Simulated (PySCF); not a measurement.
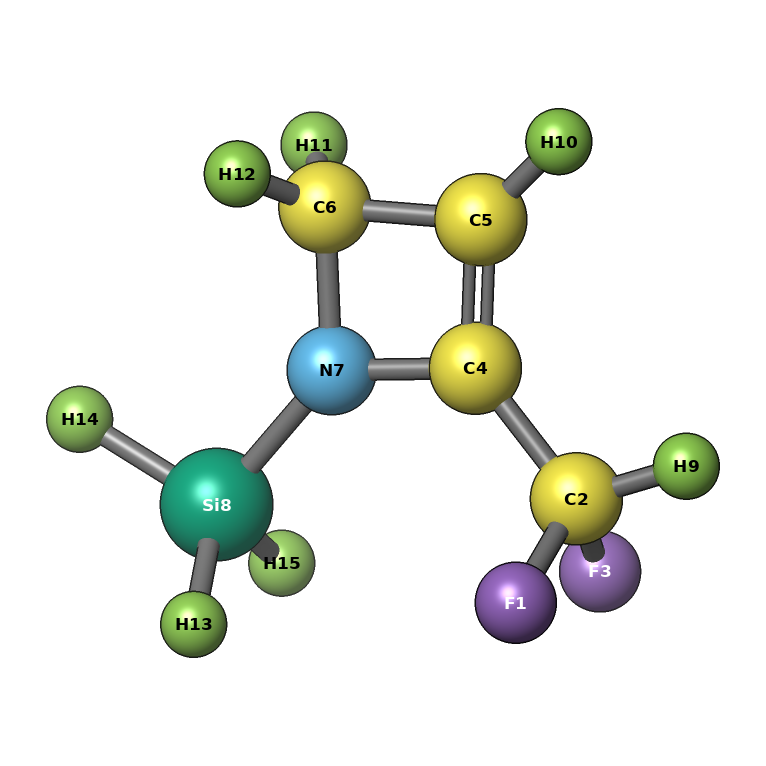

The computed structure is the end point of a GFN2-xTB optimisation. No frequency run is at hand to confirm it as a minimum. Method: B3LYP/pcJ-1 indirect spin-spin coupling, non-relativistic, gas phase (PySCF 2.14.0). Isotopes: 13C, 19F, 1H, 15N, 29Si.

Give the spin–spin coupling constants of these pairs, with the number of bonds between them: C6/N7, N7/Si8, Si8/H13, F1/F3, F1/H9, F3/H9, C4/Si8, C5/N7, N7/H15, N7/H13, F1/C5, F3/N7, N7/H10, N7/H9.

```
    pair  bonds apart  J (Hz)
  C6, N7            1    −6.7
 N7, Si8            1    16.0
Si8, H13            1  −237.2
  F1, F3            2   286.4
  F1, H9            2    59.1
  F3, H9            2    59.2
 C4, Si8            2    −0.9
  C5, N7            2    −1.3
 N7, H15            2    −4.6
 N7, H13            2    −5.2
  F1, C5            3     9.2
  F3, N7            3     0.9
 N7, H10            3    −6.1
  N7, H9            3    −3.1
```

Density functionals are unreliable for couplings to fluorine, so those rows may be far off.

The geometry is semi-empirical. Around Si such bond lengths and angles can be off by a tenth of an ångström or more and by several degrees, and values that hang on the shape move with them.

Cost: the B3LYP/pcJ-1 indirect spin-spin coupling run behind this (15 atoms in its input) took 5.7 min on one thread of Intel Xeon at 2.5 GHz, with a peak memory of 1.2 GiB. The host was shared, so the time is rough.
